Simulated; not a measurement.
# Superlattices: InGaSbAs by DFT and G0W0, part 3 of 3

Wanted: a short ladder of methods on each member of a series (InGaSbAs; superlattices).

PBEsol, HSE06 and G0W0, plane waves, PAW. Known limits of the many-body steps: not at the basis limit; mesh may overstate the screening; no spin-orbit coupling; coarse k mesh.

So far. Step 7 (InGaSbAs, (InAs)3(GaSb)3 along [001]: G0W0): The gap on the mesh goes from 0.32 eV to 0.51 eV, a correction of +0.19 eV. Between the two edge states, bare exchange in place of the xc potential would open the gap by 4.21 eV, and correlation takes back 4.03 eV. Step 8 (InGaSbAs, (InAs)3(GaSb)3 along [001]: HSE06): The gap stands +0.32 eV against PBEsol.

The structure was built from a prototype and need not be the compound's stable phase.

In doubt: masses and optical values from hybrid runs of this build are listed as unsure, which bears on the screening that GW takes from such a start.

## (9) InGaSbAs, (InAs)4(GaSb)4 along [001]: PBEsol

This step: DFT, PBEsol, plane waves, PAW.

Contents of input.yaml:

```yaml
crystal:
  lattice:
    - [4.3242843625, 0.0, 0.0]
    - [0.0, 4.311558158, 0.0]
    - [0.0, 0.0, 24.3508292488]
  atoms:
    - { symbol: In, position: [0.0, 0.0, 0.0336366877] }
    - { symbol: As, position: [0.5, 0.0, 0.0956110235] }
    - { symbol: In, position: [0.5, 0.5, 0.1582505187] }
    - { symbol: As, position: [0.0, 0.5, 0.2202175609] }
    - { symbol: In, position: [0.0, 0.0, 0.2826697425] }
    - { symbol: As, position: [0.5, 0.0, 0.3447045049] }
    - { symbol: In, position: [0.5, 0.5, 0.4070319625] }
    - { symbol: As, position: [0.0, 0.5, 0.469649297] }
    - { symbol: Ga, position: [0.0, 0.0, 0.5235295982] }
    - { symbol: Sb, position: [0.5, 0.0, 0.5860242242] }
    - { symbol: Ga, position: [0.5, 0.5, 0.6486489668] }
    - { symbol: Sb, position: [0.0, 0.5, 0.7112173483] }
    - { symbol: Ga, position: [0.0, 0.0, 0.7740534395] }
    - { symbol: Sb, position: [0.5, 0.0, 0.8365281804] }
    - { symbol: Ga, position: [0.5, 0.5, 0.8995411687] }
    - { symbol: Sb, position: [0.0, 0.5, 0.9614606755] }
kpoints:
  mp_grid: { grid: [6, 6, 2] }
  band_path:
    path:
      - [[0.0, 0.0, 0.0], [0.5, 0.0, 0.0], [0.5, 0.5, 0.0], [0.0, 0.5, 0.0], [0.0, 0.0, 0.0], [0.0, 0.0, 0.5], [0.5, 0.0, 0.5], [0.5, 0.5, 0.5], [0.0, 0.5, 0.5], [0.0, 0.0, 0.5]]
      - [[0.5, 0.0, 0.0], [0.5, 0.0, 0.5]]
      - [[0.0, 0.5, 0.0], [0.0, 0.5, 0.5]]
      - [[0.5, 0.5, 0.0], [0.5, 0.5, 0.5]]
    npoints: 10
hamiltonian:
  xc: pbesol
scf:
  occupations: { method: fermi_dirac, width: 0.02 }
  n_extra_bands: 9
output:
  eigenvalues: true
  write_density: true
  write_potential: true
  elf: true
  volumetric_format: npy
```

On the command line:

```bash
> dft run input.yaml --threads 3 --pin off --max-ram 92160MiB --backend cuda --events-out ev --progress --plain --runs-dir out --devices 1 --max-vram 13GiB  # rebuilt from the run's record
```

Numbers of over 12 decimals in the logs are rounded to 6 here.

The program printed:

```text
[...]
GPUs: using 1 of 1 available (devices: 1).
[...]
GPU FFT provider: cuFFT
GPU libraries: cuBLAS 13.8.2, cuFFT 12.4.0, cuSOLVER 12.3.4
Crystal: 16 atoms, lattice volume = 454.007 Å³
Basis set: ecut = 420 eV, 8817 PW (Γ)
Bands: 121, of which v1, the nominal top of the filled ones, is band 112 counted from 1 (111 counted from 0)
Symmetry: 4 space group operations
[...]
k-points: 32 of 72
[...]
--- Band table (eV; the first three rows and the last of 32) ---
  k-point 0: bands = [... 108 lower, 6.9832, 7.2750, 7.5038, 7.5722, 7.7115, 8.5494, 8.6015, 8.7461, ... 5 higher]
  k-point 1: bands = [... 108 lower, 7.1745, 7.1837, 7.5022, 7.6693, 8.2387, 8.3382, 8.5517, 8.7013, ... 5 higher]
  k-point 2: bands = [... 108 lower, 6.9264, 7.0318, 7.1338, 7.4588, 8.5624, 8.7058, 8.8824, 8.9387, ... 5 higher]
  k-point 31: bands = [... 108 lower, 5.0134, 5.0336, 5.0375, 5.0533, 8.9265, 8.9768, 9.0329, 9.1022, ... 5 higher]
[key lines of the parts left out:]
SCF converged after 8 iterations
Free energy (F): -81961.293619 eV
Fermi energy:    7.694848 eV
```

Elapsed: 10 s, on 1 × NVIDIA H100 80GB HBM3 (shared by 6 runs) with 3 threads of AMD EPYC 7R13 (Zen 3), shared host; peak memory 1.7 GiB.

Numbers from this step:

```yaml
gap: -6.46e-4 eV
valence_top_at: k = (0.050, 0.000, 0.000)
conduction_bottom_at: k = (0.000, 0.000, 0.150)
least_direct_gap: 0.01164 eV
```

At this level the bands touch or overlap.

The cell holds 16 atoms: 4 In, 4 As, 4 Ga and 4 Sb. Its edges and angles: a = 4.324 Å, b = 4.312 Å, c = 24.351 Å, α = 90.0°, β = 90.0°, γ = 90.0°. It derives from InAs. Regions: InAs, 8 atoms (4 In and 4 As); GaSb, 8 atoms (4 Ga and 4 Sb). The structure's axis is c.

The structure was relaxed with PBEsol.

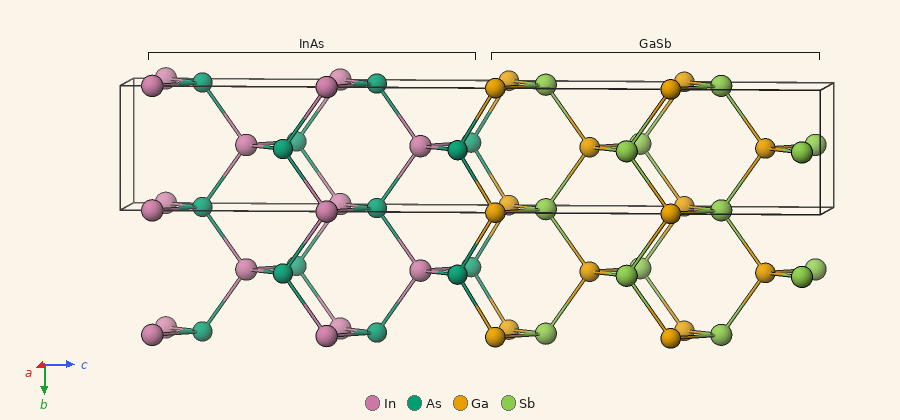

The cell of this member (indium pink, arsenic teal, gallium orange, antimony green). 1×2×1 cells are drawn. Some periodic images of atoms are drawn too.

## (10) InGaSbAs, (InAs)4(GaSb)4 along [001]: G0W0

This step: G0W0 on HSE06, plane waves, PAW.

input.yaml, as its differences from that of step 9:

```diff
@@ -23,20 +23,12 @@
 kpoints:
-  mp_grid: { grid: [6, 6, 2] }
-  band_path:
-    path:
-      - [[0.0, 0.0, 0.0], [0.5, 0.0, 0.0], [0.5, 0.5, 0.0], [0.0, 0.5, 0.0], [0.0, 0.0, 0.0], [0.0, 0.0, 0.5], [0.5, 0.0, 0.5], [0.5, 0.5, 0.5], [0.0, 0.5, 0.5], [0.0, 0.0, 0.5]]
-      - [[0.5, 0.0, 0.0], [0.5, 0.0, 0.5]]
-      - [[0.0, 0.5, 0.0], [0.0, 0.5, 0.5]]
-      - [[0.5, 0.5, 0.0], [0.5, 0.5, 0.5]]
-    npoints: 10
+  mp_grid: { grid: [4, 4, 2] }
 hamiltonian:
-  xc: pbesol
+  xc: hse06
 scf:
-  occupations: { method: fermi_dirac, width: 0.02 }
-  n_extra_bands: 9
-output:
-  eigenvalues: true
-  write_density: true
-  write_potential: true
-  elf: true
-  volumetric_format: npy
+  occupations: { method: fixed }
+gw:
+  n_empty_bands: 793
+  ecut_chi: 84
+  qp_bands: [v4, c4]
+  qp_kpoints: band_edges
+  screening: { model: contour_deformation }
```

The program printed:

```text
GPUs: using 1 of 1 available (devices: 1).
[...]
GPU FFT provider: cuFFT
GPU libraries: cuBLAS 13.8.2, cuFFT 12.4.0, cuSOLVER 12.3.4
Crystal: 16 atoms, lattice volume = 454.007 Å³
Basis set: ecut = 420 eV, 8817 PW (Γ)
Bands: 135, of which v1, the nominal top of the filled ones, is band 112 counted from 1 (111 counted from 0)
Symmetry: 4 space group operations
[...]
k-points: 18 of 32
[...]
0   115      9.0201    -7.5076    -3.4772   -10.9132  0.7688     8.9489     8.9485  root
     0   116      9.1684    -7.1970    -3.4627   -10.5727  0.7724     9.0819     9.0814  root
[...]
17   113      9.3594    -7.6495    -3.4136   -10.9939  0.7728     9.2905     9.2901  root
    17   114      9.4133    -7.5607    -3.4294   -10.9202  0.7724     9.3438     9.3434  root
    17   115      9.4484    -6.4004    -3.4674    -9.7125  0.7793     9.2945     9.2931  root
    17   116      9.5125    -6.4002    -3.4919    -9.7381  0.7790     9.3598     9.3584  root
[key lines of the parts left out:]
Free energy (F): -82928.905338 eV
Fermi energy:    7.528710 eV
```

Run time: 18 min. Hardware: 1 × NVIDIA H100 80GB HBM3 (shared by 6 runs) with 3 threads; peak memory 10 GiB.

This step gave:

| Quantity | Value |
| --- | --- |
| bands summed | 905 |
| RPA ε∞ on this mesh (eigenvalues) | 29.72, 37.56, 78.08 |
| plane waves in the screening matrix | 817 |
| G0W0 gap on the mesh | 0.5376 eV |
| k of the valence top | 0, 0, 0 |
| k of the conduction bottom | 0, 0, 0 |
| starting gap on the mesh | 0.3288 eV |
| least direct G0W0 gap on the computed points | 0.5376 eV |

The gap on the mesh goes from 0.33 eV to 0.54 eV, a correction of +0.21 eV. Between the two edge states, bare exchange in place of the xc potential would open the gap by 3.97 eV, and correlation takes back 3.76 eV.

## (11) InGaSbAs, (InAs)4(GaSb)4 along [001]: HSE06

This step: DFT, HSE06, plane waves, PAW.

input.yaml, as its differences from that of step 10:

```diff
@@ -27,8 +27,5 @@
 scf:
-  occupations: { method: fixed }
-gw:
-  n_empty_bands: 793
-  ecut_chi: 84
-  qp_bands: [v4, c4]
-  qp_kpoints: band_edges
-  screening: { model: contour_deformation }
+  occupations: { method: fermi_dirac, width: 0.03 }
+  n_extra_bands: 9
+output:
+  eigenvalues: true
```

The program printed:

```text
[...]
GPUs: using 1 of 1 available (devices: 1).
[...]
GPU FFT provider: cuFFT
GPU libraries: cuBLAS 13.8.2, cuFFT 12.4.0, cuSOLVER 12.3.4
Crystal: 16 atoms, lattice volume = 454.007 Å³
Basis set: ecut = 420 eV, 8817 PW (Γ)
Bands: 121, of which v1, the nominal top of the filled ones, is band 112 counted from 1 (111 counted from 0)
Symmetry: 4 space group operations
[...]
k-points: 18 of 32
[...]
Fermi energy:    7.696988 eV
[...]
--- Band table (eV; the first three rows and the last of 18) ---
  k-point 0: bands = [... 108 lower, 6.7418, 7.3010, 7.3592, 7.5287, 7.8575, 8.9607, 9.0201, 9.1683, ... 5 higher]
  k-point 1: bands = [... 108 lower, 6.9226, 6.9304, 7.2938, 7.4915, 8.6190, 8.6681, 8.9636, 9.1437, ... 5 higher]
  k-point 2: bands = [... 108 lower, 6.6366, 6.6552, 6.7051, 7.0700, 8.9178, 8.9530, 9.5570, 9.7294, ... 5 higher]
  k-point 17: bands = [... 108 lower, 4.6134, 4.6203, 4.6236, 4.6692, 9.3593, 9.4133, 9.4484, 9.5126, ... 5 higher]
[key lines of the parts left out:]
Free energy (F): -82928.905356 eV
```

It took 68 s on 1 × NVIDIA H100 80GB HBM3 (shared by 6 runs) with 3 threads; peak memory 3.1 GiB; 97 s of CPU time.

Numbers from this step:

```yaml
gap: 0.3288 eV
valence_top_at: k = Γ
conduction_bottom_at: k = Γ
least_direct_gap: 0.3288 eV
```

The gap stands +0.33 eV against PBEsol, and the conduction bottom moves to Γ.

## (12) InGaSbAs, (InAs)6(GaSb)6 along [001]: PBEsol

This step: DFT, PBEsol, plane waves, PAW.

Contents of input.yaml:

```yaml
crystal:
  lattice:
    - [4.320823976, 0.0, 0.0]
    - [0.0, 4.3127731619, 0.0]
    - [0.0, 0.0, 36.5476087729]
  atoms:
    - { symbol: In, position: [0.0, 0.0, 0.0216514226] }
    - { symbol: As, position: [0.5, 0.0, 0.0629645634] }
    - { symbol: In, position: [0.5, 0.5, 0.104787842] }
    - { symbol: As, position: [0.0, 0.5, 0.14610577] }
    - { symbol: In, position: [0.0, 0.0, 0.1877964314] }
    - { symbol: As, position: [0.5, 0.0, 0.2291555762] }
    - { symbol: In, position: [0.5, 0.5, 0.2707750252] }
    - { symbol: As, position: [0.0, 0.5, 0.3121483498] }
    - { symbol: In, position: [0.0, 0.0, 0.3537056209] }
    - { symbol: As, position: [0.5, 0.0, 0.3951054912] }
    - { symbol: In, position: [0.5, 0.5, 0.4365825311] }
    - { symbol: As, position: [0.0, 0.5, 0.4783481374] }
    - { symbol: Ga, position: [0.0, 0.0, 0.514226947] }
    - { symbol: Sb, position: [0.5, 0.0, 0.5559196635] }
    - { symbol: Ga, position: [0.5, 0.5, 0.5976085241] }
    - { symbol: Sb, position: [0.0, 0.5, 0.6393872226] }
    - { symbol: Ga, position: [0.0, 0.0, 0.6811730209] }
    - { symbol: Sb, position: [0.5, 0.0, 0.7229040864] }
    - { symbol: Ga, position: [0.5, 0.5, 0.7647635285] }
    - { symbol: Sb, position: [0.0, 0.5, 0.8064937321] }
    - { symbol: Ga, position: [0.0, 0.0, 0.8484346984] }
    - { symbol: Sb, position: [0.5, 0.0, 0.890117042] }
    - { symbol: Ga, position: [0.5, 0.5, 0.9321751482] }
    - { symbol: Sb, position: [0.0, 0.5, 0.9734587525] }
kpoints:
  mp_grid: { grid: [6, 6, 1] }
  band_path:
    path:
      - [[0.0, 0.0, 0.0], [0.5, 0.0, 0.0], [0.5, 0.5, 0.0], [0.0, 0.5, 0.0], [0.0, 0.0, 0.0], [0.0, 0.0, 0.5], [0.5, 0.0, 0.5], [0.5, 0.5, 0.5], [0.0, 0.5, 0.5], [0.0, 0.0, 0.5]]
      - [[0.5, 0.0, 0.0], [0.5, 0.0, 0.5]]
      - [[0.0, 0.5, 0.0], [0.0, 0.5, 0.5]]
      - [[0.5, 0.5, 0.0], [0.5, 0.5, 0.5]]
    npoints: 10
hamiltonian:
  xc: pbesol
scf:
  occupations: { method: fermi_dirac, width: 0.02 }
  n_extra_bands: 12
output:
  eigenvalues: true
  write_density: true
  write_potential: true
  elf: true
  volumetric_format: npy
```

The program printed:

```text
[...]
GPUs: using 1 of 1 available (devices: 1).
[...]
GPU FFT provider: cuFFT
GPU libraries: cuBLAS 13.8.2, cuFFT 12.4.0, cuSOLVER 12.3.4
Crystal: 24 atoms, lattice volume = 681.055 Å³
Basis set: ecut = 420 eV, 13243 PW (Γ)
Bands: 180, of which v1, the nominal top of the filled ones, is band 168 counted from 1 (167 counted from 0)
Symmetry: 4 space group operations
[...]
k-points: 16 of 36
[...]
--- Band table (eV; the first three rows and the last of 16) ---
  k-point 0: bands = [... 164 lower, 7.2938, 7.3006, 7.5031, 7.6029, 7.7034, 8.4697, 8.5327, 8.5638, ... 8 higher]
  k-point 1: bands = [... 164 lower, 7.1787, 7.1885, 7.2297, 7.4892, 8.4481, 8.5328, 8.8613, 8.8960, ... 8 higher]
  k-point 2: bands = [... 164 lower, 6.6841, 6.8357, 6.9513, 7.0947, 8.2528, 8.2731, 8.7764, 8.7829, ... 8 higher]
  k-point 15: bands = [... 164 lower, 5.1026, 5.1069, 5.1096, 5.1124, 8.7327, 8.7598, 8.8270, 8.8475, ... 8 higher]
[key lines of the parts left out:]
SCF converged after 9 iterations
Free energy (F): -122941.984726 eV
Fermi energy:    7.669081 eV
```

The job ended after 30 s (1 × NVIDIA H100 80GB HBM3 (shared by 6 runs) with 3 threads; peak memory 1.8 GiB).

This step gave:

* gap: 0.001315 eV
* valence top at: k = (0.000, 0.000, 0.250)
* conduction bottom at: k = (0.000, 0.000, 0.200)
* least direct gap: 0.02820 eV

At this level the bands touch or overlap.

The cell holds 24 atoms: 6 In, 6 As, 6 Ga and 6 Sb. Its edges and angles: a = 4.321 Å, b = 4.313 Å, c = 36.548 Å, α = 90.0°, β = 90.0°, γ = 90.0°. It derives from InAs. Regions: InAs, 12 atoms (6 In and 6 As); GaSb, 12 atoms (6 Ga and 6 Sb). The structure's axis is c.

The structure was relaxed with PBEsol.

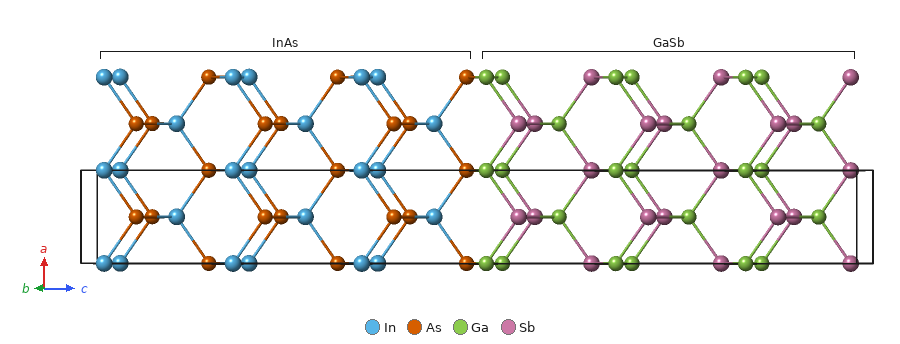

The cell of this member (indium blue, arsenic orange, gallium green, antimony pink). 2×1×1 cells are drawn. Some periodic images of atoms are drawn too.

## (13) InGaSbAs, (InAs)6(GaSb)6 along [001]: HSE06

This step: DFT, HSE06, plane waves, PAW.

input.yaml, as its differences from that of step 12:

```diff
@@ -31,14 +31,7 @@
 kpoints:
-  mp_grid: { grid: [6, 6, 1] }
-  band_path:
-    path:
-      - [[0.0, 0.0, 0.0], [0.5, 0.0, 0.0], [0.5, 0.5, 0.0], [0.0, 0.5, 0.0], [0.0, 0.0, 0.0], [0.0, 0.0, 0.5], [0.5, 0.0, 0.5], [0.5, 0.5, 0.5], [0.0, 0.5, 0.5], [0.0, 0.0, 0.5]]
-      - [[0.5, 0.0, 0.0], [0.5, 0.0, 0.5]]
-      - [[0.0, 0.5, 0.0], [0.0, 0.5, 0.5]]
-      - [[0.5, 0.5, 0.0], [0.5, 0.5, 0.5]]
-    npoints: 10
+  mp_grid: { grid: [4, 4, 1] }
 hamiltonian:
-  xc: pbesol
+  xc: hse06
 scf:
-  occupations: { method: fermi_dirac, width: 0.02 }
+  occupations: { method: fermi_dirac, width: 0.03 }
   n_extra_bands: 12
@@ -46,5 +39 @@
   eigenvalues: true
-  write_density: true
-  write_potential: true
-  elf: true
-  volumetric_format: npy
```

The program printed:

```text
[...]
GPUs: using 1 of 1 available (devices: 1).
[...]
GPU FFT provider: cuFFT
GPU libraries: cuBLAS 13.8.2, cuFFT 12.4.0, cuSOLVER 12.3.4
Crystal: 24 atoms, lattice volume = 681.055 Å³
Basis set: ecut = 420 eV, 13243 PW (Γ)
Bands: 180, of which v1, the nominal top of the filled ones, is band 168 counted from 1 (167 counted from 0)
Symmetry: 4 space group operations
[...]
k-points: 9 of 16
[...]
Fermi energy:    7.703762 eV
[...]
--- Band table (eV; the first three rows and the last of 9) ---
  k-point 0: bands = [... 164 lower, 7.0803, 7.3049, 7.3965, 7.5485, 7.8588, 8.8460, 8.9426, 8.9900, ... 8 higher]
  k-point 1: bands = [... 164 lower, 6.6521, 6.6937, 6.8654, 7.1059, 8.9972, 9.0515, 9.1566, 9.2486, ... 8 higher]
  k-point 2: bands = [... 164 lower, 6.2081, 6.2254, 6.2402, 6.2769, 8.5940, 8.5979, 9.1690, 9.1790, ... 8 higher]
  k-point 8: bands = [... 164 lower, 4.6813, 4.6925, 4.6960, 4.7151, 9.1670, 9.1928, 9.2401, 9.2572, ... 8 higher]
[key lines of the parts left out:]
Free energy (F): -124393.406863 eV
```

Elapsed: 1.9 min, on 1 × NVIDIA H100 80GB HBM3 (shared by 6 runs) with 3 threads; peak memory 3.5 GiB; 2.6 min of CPU time.

Numbers from this step:

- gap: 0.3102 eV
- valence top at: k = Γ
- conduction bottom at: k = Γ
- least direct gap: 0.3102 eV

The gap stands +0.31 eV against PBEsol, and the valence top moves to Γ, and the conduction bottom moves to Γ.

## (14) The series together

Gaps in eV; G0W0 is the gap on the mesh, lowered by the amount that the mesh misses the start's edges, a rough step that assumes the same correction there; * marks bindings not settled in the k mesh.

```csv
member,atoms,space group,PBEsol,HSE06,spin-orbit change,G0W0,exciton binding,GW time
"InGaSbAs, (InAs)1(GaSb)1 along [001]",4,Pmm2,0.00,0.19,-,-,-,-
"InGaSbAs, (InAs)2(GaSb)2 along [001]",8,Pmm2,0.00,0.29,-,-,-,-
"InGaSbAs, (InAs)3(GaSb)3 along [001]",12,Pmm2,0.00,0.32,-,0.51,-,4.6 min
"InGaSbAs, (InAs)4(GaSb)4 along [001]",16,Pmm2,0.00,0.33,-,0.54,-,18 min
"InGaSbAs, (InAs)6(GaSb)6 along [001]",24,Pmm2,0.00,0.31,-,-,-,-
```

## (15) Results

```json
{
  "InGaSbAs, (InAs)1(GaSb)1 along [001]": "PBEsol 0.00, HSE06 0.19 eV",
  "InGaSbAs, (InAs)2(GaSb)2 along [001]": "PBEsol 0.00, HSE06 0.29 eV",
  "InGaSbAs, (InAs)3(GaSb)3 along [001]": "PBEsol 0.00, HSE06 0.32, G0W0 0.51 eV",
  "InGaSbAs, (InAs)4(GaSb)4 along [001]": "PBEsol 0.00, HSE06 0.33, G0W0 0.54 eV",
  "InGaSbAs, (InAs)6(GaSb)6 along [001]": "PBEsol 0.00, HSE06 0.31 eV"
}
```

G0W0 lies +0.19 to +0.21 eV from HSE06 over the members, a nearly fixed distance. The G0W0 correction on the mesh lies between +0.19 and +0.21 eV for the least gap; direct gaps can shift otherwise. No sound G0W0 result stands for (InAs)1(GaSb)1 along [001], (InAs)2(GaSb)2 along [001] and (InAs)6(GaSb)6 along [001]: the run was not made, did not end or was set aside. The structures are generated and relaxed with symmetry kept; the mixed members are model cells. Bands and cutoff are finite, so the gap is not at the basis limit. The miss can reach some tenths of an eV and take either sign; the mesh is an error of its own. For (InAs)3(GaSb)3 along [001]: the 4×4×2 mesh is coarse for this cell (its supercell is 17 Å along the shortest edge). The RPA ε∞ on it, from the HSE06 start, is 35.75, 44.31 and 109.14; such meshes misread the long-range screening, most where the gap is narrow. The RPA ε∞ on this mesh reaches over 25; with a narrow direct gap a coarse mesh can overstate it, and the correction is then too small. The many-body steps are scalar-relativistic: spin-orbit coupling is not in them. For (InAs)4(GaSb)4 along [001]: the 4×4×2 mesh is coarse for this cell (its supercell is 17 Å along the shortest edge). The RPA ε∞ on it, from the HSE06 start, is 29.72, 37.56 and 78.08; such meshes misread the long-range screening, most where the gap is narrow.

[Paths, hosts, dates, memory and timing lines, banners, echoed tables and standing remarks are left out of the program output.]

[Logs are printed without paths, hosts, clocks, repeated set-up lines and the standing remarks that a program may print on its own settings, such as how far it seeks lower states.]

[Runs of the session that timed out or met a known fault of the program may be left out.]

[Cells called generated may have been cut or substituted from an entry of the Crystallography Open Database or the Materials Project.]

[Hosts, paths, dates, database ids (printed as entryN), source tags and the programs' standing remarks are cut or masked in the printed files.]
